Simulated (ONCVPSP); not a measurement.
## Pseudopotential generation for Ge

System: germanium (Ge, Z = 32), core [Ar], reference valence 3d10 4s2 4p1.5 (an ion of charge +0.5), valence charge 14.
Method: ONCV potential, LDA (Perdew-Wang 92), scalar-relativistic, made with ONCVPSP 4.0.1.

### Results in brief

- outcome: generated, with a ghost state
- cutoffs needed: 85 Ha and 250 Ha (the cutoffs at which the residual kinetic energy of the hardest occupied pseudo-wave falls to 1 and 0.1 mHa per electron)
- ghost test: GHOST(-) flagged for s at -48.0 eV; GHOST(+) flagged for p at 4.4 eV
- largest excitation error: -1.7 meV (all-electron minus pseudo) for 3d10 4s2 4p0, out of 4 test configurations
- clearest signs, in the scattering phases, of states that the all-electron atom lacks: p near 0.2 Ha
- range over which the phases arctan(r R′/R) at the test radius agree within 0.05 rad (a looser test near the poles than one of phase shifts): p: between about -2.6 and -0.0 Ha; d: up to about 1.4 Ha; s: not judged, the stored energies step over a narrow level; f: not judged, local potential alone
- hardware: 1 CPU thread, shared host
- wall time: 4.2 s

### Remarks

The potential has a bound ghost state, so it can't be used as it stands.

### Input file
```
# ATOM AND REFERENCE CONFIGURATION
# atsym  z   nc   nv     iexc    psfile
  Ge 32.00    5    3  -001012      upf
#
#   n    l    f
    1    0    2.00
    2    0    2.00
    2    1    6.00
    3    0    2.00
    3    1    6.00
    3    2   10.00
    4    0    2.00
    4    1    1.50
#
# PSEUDOPOTENTIAL AND OPTIMIZATION
# lmax
    2
#
#   l,   rc,      ep,       ncon, nbas, qcut
    0    1.55    0.00    4    9    3.40
    1    1.55    0.00    4    9    5.30
    2    1.10    0.00    4    9   11.40
#
# LOCAL POTENTIAL
# lloc, lpopt,  rc(5),   dvloc0
    4    4    0.75    0.00
#
# VANDERBILT-KLEINMAN-BYLANDER PROJECTORs
# l, nproj, debl
    0    2    1.20
    1    1    1.00
    2    1    3.60
#
# MODEL CORE CHARGE
# icmod, fcfact, rcfact
    0    0.00    0.00
#
# LOG DERIVATIVE ANALYSIS
# epsh1, epsh2, depsh
   -3.00    5.00    0.02
#
# OUTPUT GRID
# rlmax, drl
    6.00    0.01
#
# TEST CONFIGURATIONS
# ncnf
    4
# nvcnf
#   n    l    f
    3
    3    2   10.00
    4    0    2.00
    4    1    2.00
#
    3
    3    2   10.00
    4    0    2.00
    4    1    1.00
#
    3
    3    2   10.00
    4    0    2.00
    4    1    0.00
#
    3
    3    2   10.00
    4    0    1.00
    4    1    3.00
#
```

Launched with:
```bash
oncvpsp.x < Ge.dat > Ge.out
```

### Log (extracts)
```
ONCVPSP  (Optimized Norm-Conservinng Vanderbilt PSeudopotential)
scalar-relativistic version 4.0.1

#   n    l    f        energy (Ha)
    1    0    2.00    -4.0223788E+02
    2    0    2.00    -5.0483003E+01
    2    1    6.00    -4.4184588E+01
    3    0    2.00    -6.3209736E+00
    3    1    6.00    -4.3970243E+00
    3    2   10.00    -1.2426545E+00
    4    0    2.00    -5.8225199E-01
    4    1    1.50    -2.7814479E-01

Reference configufation results
  iterations    26
  all-electron total energy (Ha)   -2.09579341D+03

Begin loop to  construct optimized pseudo wave functions
and semi-local pseudopoentials for all angular momenta

   Wellstate for l =  0  n =  5
     eigenvalue =   0.6177
     asymptotic potential =   1.1177
     half-point radius =  3.4097

Calculating optimized projector #   1

 for l=   0

    Fraction of norm inside rc  0.264833
    Optimizing pswf for qcut=   3.39 a_B^-1,  ecut=   5.74 Ha
    Residual kinetic energy error=  8.90D-03 Ha

    Energy error per electron        Cutoff
         Ha          eV             Ha
         0.01000     0.27211        5.55
         0.00100     0.02721       25.45
         0.00010     0.00272       86.42
         0.00001     0.00027      100.86

Calculating optimized projector #   2

 for l=   0

    Fraction of norm inside rc  0.139685
    Optimizing pswf for qcut=   3.39 a_B^-1,  ecut=   5.74 Ha
    Residual kinetic energy error=  1.46D-02 Ha

    Energy error per electron        Cutoff
         Ha          eV             Ha
         0.01000     0.27211        6.39
         0.00100     0.02721       47.00
         0.00010     0.00272      122.26
         0.00001     0.00027      141.11

Calculating optimized projector #   1

 for l=   1

    Fraction of norm inside rc  0.121434
    Optimizing pswf for qcut=   5.30 a_B^-1,  ecut=  14.04 Ha
    Residual kinetic energy error=  1.92D-04 Ha

    Energy error per electron        Cutoff
         Ha          eV             Ha
         0.01000     0.27211        2.06
         0.00100     0.02721        7.01
         0.00010     0.00272       45.04
         0.00001     0.00027      111.12

Calculating optimized projector #   1

 for l=   2

    Fraction of norm inside rc  0.846405
    Optimizing pswf for qcut=  11.42 a_B^-1,  ecut=  65.18 Ha
    Residual kinetic energy error=  1.82D-03 Ha

    Energy error per electron        Cutoff
         Ha          eV             Ha
         0.01000     0.27211       57.54
         0.00100     0.02721       85.10
         0.00010     0.00272      249.92
         0.00001     0.00027      330.32

Construct Vanderbilt / Kleinmman-Bylander projectors

B matrix Hermiticity error, ll=   0
   1   2    7.3078E-05

  Orthonormal projector coefficients  1.4798E+01  3.4490E+00

Pseudoatom total energy  -88.887942

Diagnostic tests using Vanderbilt-Kleinman-Bylander pseudopotentials
  1 or more projectors used as specified by nproj input data

   l    rcore       rmatch      e in        delta e   norm test  slope test

   0   1.5571661   1.6044450  -0.5822520  -0.0000013   1.0000484   1.0000186
   0   1.5571661   1.6044450   0.6177480   0.0000089   1.0001531   1.0001531

   1   1.5571661   1.6044450  -0.2781448   0.0000034   1.0000116   1.0000051

   2   1.1006571   1.1340755  -1.2426545  -0.0000148   0.9999913   1.0000163

 Testing for bound ghosts
   n   l    E NL Schr. Eq   E Basis Diag.   E Cutoff

       0                       -1.765390    142.89  WARNING - GHOST(-)
   1   0       -0.582253       -0.570950    142.89

   2   1       -0.278141       -0.233358    123.59

   3   2       -1.242669       -1.241590    284.82

 Testing for highly-localized positive-energy ghosts
       l    <radius>/rc     E Basis Diag.   E Cutoff

       1        0.437049        0.162839    123.59  WARNING - GHOST(+)

Test configuration 0

   n   l     f        eae           eps        diff
   1   0  2.0000 -402.23787749
   2   0  2.0000  -50.48300349
   2   1  6.0000  -44.18458807
   3   0  2.0000   -6.32097365
   3   1  6.0000   -4.39702431
   3   2 10.0000   -1.24265448   -1.24266924   -1.48D-05
   4   0  2.0000   -0.58225199   -0.58225327   -1.28D-06
   4   1  1.5000   -0.27814479   -0.27814136    3.43D-06

    Total energies and differences
      AE_ref= -2.09579341D+03  AE_tst= -2.09579341D+03  dif=  0.00D+00
      PS_ref= -8.88879418D+01  PS_tst= -8.88879418D+01  dif=  7.11D-13
      PSP excitation error= -7.11D-13

Test configuration 1

   n   l     f        eae           eps        diff
   1   0  2.0000 -402.08006791
   2   0  2.0000  -50.32627815
   2   1  6.0000  -44.02771123
   3   0  2.0000   -6.16429471
   3   1  6.0000   -4.24034169
   3   2 10.0000   -1.08628908   -1.08787906   -1.59D-03
   4   0  2.0000   -0.43899520   -0.43924696   -2.52D-04
   4   1  2.0000   -0.14871438   -0.14885048   -1.36D-04

    Total energies and differences
      AE_ref= -2.09579341D+03  AE_tst= -2.09589946D+03  dif= -1.06D-01
      PS_ref= -8.88879418D+01  PS_tst= -8.89940419D+01  dif= -1.06D-01
      PSP excitation error=  5.11D-05

Test configuration 2

   n   l     f        eae           eps        diff
   1   0  2.0000 -402.41701054
   2   0  2.0000  -50.66024650
   2   1  6.0000  -44.36208384
   3   0  2.0000   -6.49803710
   3   1  6.0000   -4.57407500
   3   2 10.0000   -1.41913436   -1.41712574    2.01D-03
   4   0  2.0000   -0.74021131   -0.73986690    3.44D-04
   4   1  1.0000   -0.42146137   -0.42128881    1.73D-04

    Total energies and differences
      AE_ref= -2.09579341D+03  AE_tst= -2.09561905D+03  dif=  1.74D-01
      PS_ref= -8.88879418D+01  PS_tst= -8.87136005D+01  dif=  1.74D-01
      PSP excitation error=  2.23D-05

Test configuration 3

   n   l     f        eae           eps        diff
   1   0  2.0000 -402.82842097
   2   0  2.0000  -51.06508515
   2   1  6.0000  -44.76777488
   3   0  2.0000   -6.90192104
   3   1  6.0000   -4.97785661
   3   2 10.0000   -1.82088312   -1.81663634    4.25D-03
   4   0  2.0000   -1.08894223   -1.08869899    2.43D-04

    Total energies and differences
      AE_ref= -2.09579341D+03  AE_tst= -2.09504172D+03  dif=  7.52D-01
      PS_ref= -8.88879418D+01  PS_tst= -8.81361904D+01  dif=  7.52D-01
      PSP excitation error= -6.16D-05

Test configuration 4

   n   l     f        eae           eps        diff
   1   0  2.0000 -402.14574111
   2   0  2.0000  -50.38963349
   2   1  6.0000  -44.09099751
   3   0  2.0000   -6.22939366
   3   1  6.0000   -4.30522106
   3   2 10.0000   -1.14948279   -1.15004862   -5.66D-04
   4   0  1.0000   -0.47445492   -0.47420205    2.53D-04
   4   1  3.0000   -0.17355636   -0.17341313    1.43D-04

    Total energies and differences
      AE_ref= -2.09579341D+03  AE_tst= -2.09560378D+03  dif=  1.90D-01
      PS_ref= -8.88879418D+01  PS_tst= -8.86983104D+01  dif=  1.90D-01
      PSP excitation error= -1.42D-06
```

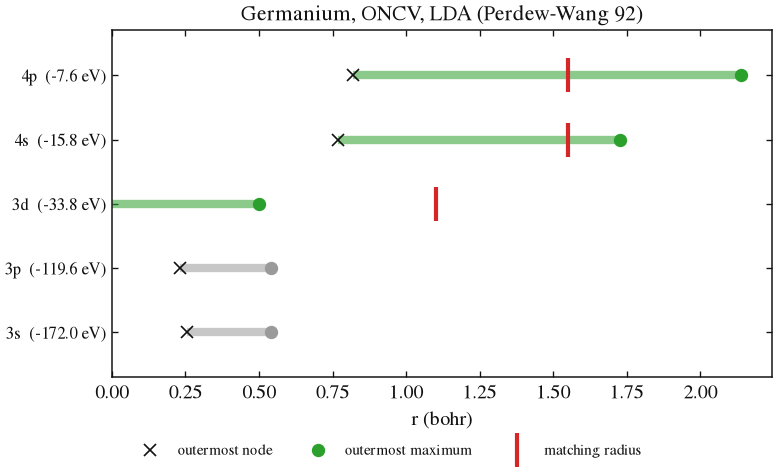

**Figure 1.** Outer shells of the all-electron reference atom: each bar runs from the outermost node (or the nucleus) to the outermost maximum of u(r); the tick is the radius chosen for the pseudo-wave. Shells without a tick have no pseudo-wave of their own. Levels, nodes and maxima are from ld1.x, scalar-relativistic.

- Radii against the shells: 3d: 1.10 bohr, outside the maximum; 4s: 1.55 bohr, between node and maximum; 4p: 1.55 bohr, between node and maximum.

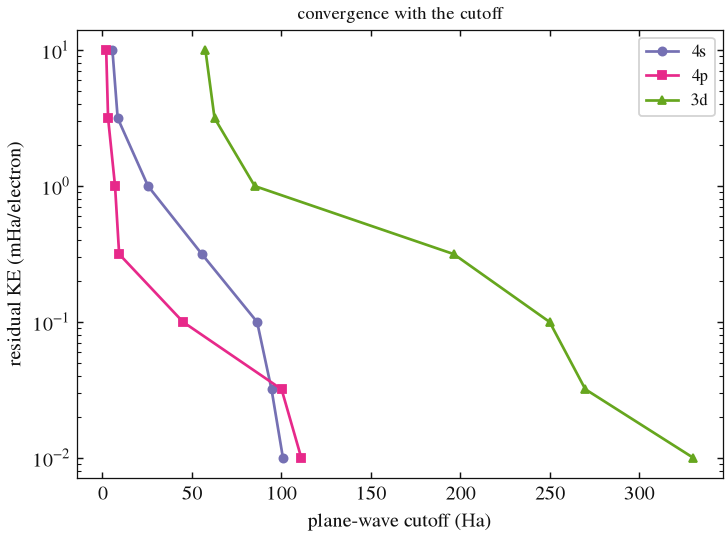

**Figure 2.** Residual kinetic energy of the pseudo-waves (the first of each channel, and further valence shells) beyond the plane-wave cutoff, as the generator prints it.

- Cutoffs for the occupied states: 85 Ha for 1 mHa and 250 Ha for 0.1 mHa per electron. The first is set by 3d.
- Hardest wave at 1 mHa per electron: 3d, with rc = 1.10 bohr and qcut = 11.4 1/bohr. The optimisation minimises, but can't always remove, the kinetic energy above qcut²/2 = 65.0 Ha, and a larger rc would as a rule soften the wave at some cost in transferability.
- Cutoffs for 1 mHa per electron: 3d: 85 Ha; 4s: 25 Ha; 4p: 7.0 Ha. The potential isn't sound: its ghost test gives GHOST(-) flagged for s at -48.0 eV; GHOST(+) flagged for p at 4.4 eV.

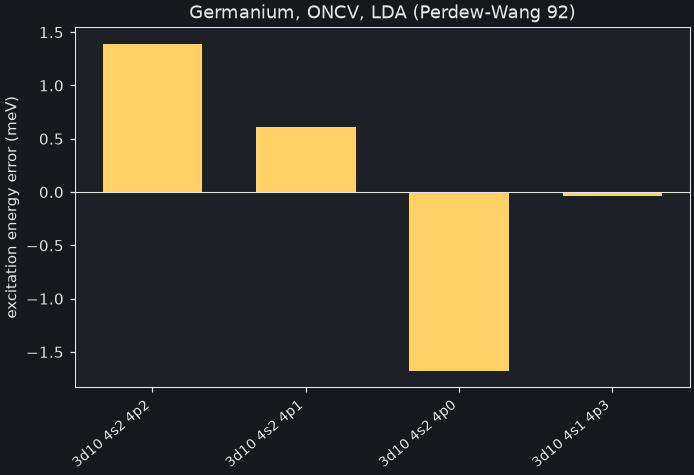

**Figure 3.** Errors, all-electron minus pseudo, of the energies of valence configurations relative to the unpolarised reference 3d10 4s2 4p1.5.

- Worst configuration: 3d10 4s2 4p0 (charge +2): the error is -1.7 meV on an all-electron energy of +20.45 eV relative to the reference, or 0.0082 %.
- Configurations within 10 meV and within 50 meV: 4 and 4 of 4.
- Errors in meV: 3d10 4s2 4p2: +1.4; 3d10 4s2 4p1: +0.6; 3d10 4s2 4p0: -1.7; 3d10 4s1 4p3: 0.0.

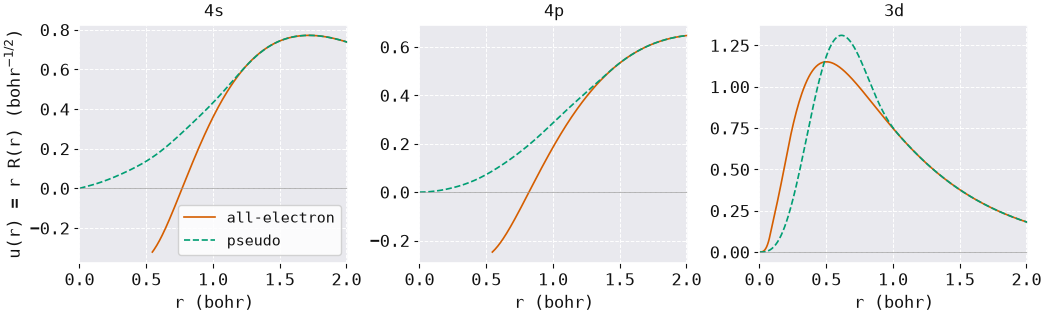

**Figure 4.** All-electron valence functions (solid) with their pseudo partners (dashed). The innermost oscillations of some all-electron curves aren't drawn. Reference configuration 3d10 4s2 4p1.5.

- Matching radii: 4s at 1.55 bohr; 4p at 1.55 bohr; 3d at 1.10 bohr. The curves merge smoothly, so the plot gives these only roughly.
- Nodes of the pseudo-waves: 4s has no node; 4p has no node; 3d has no node.
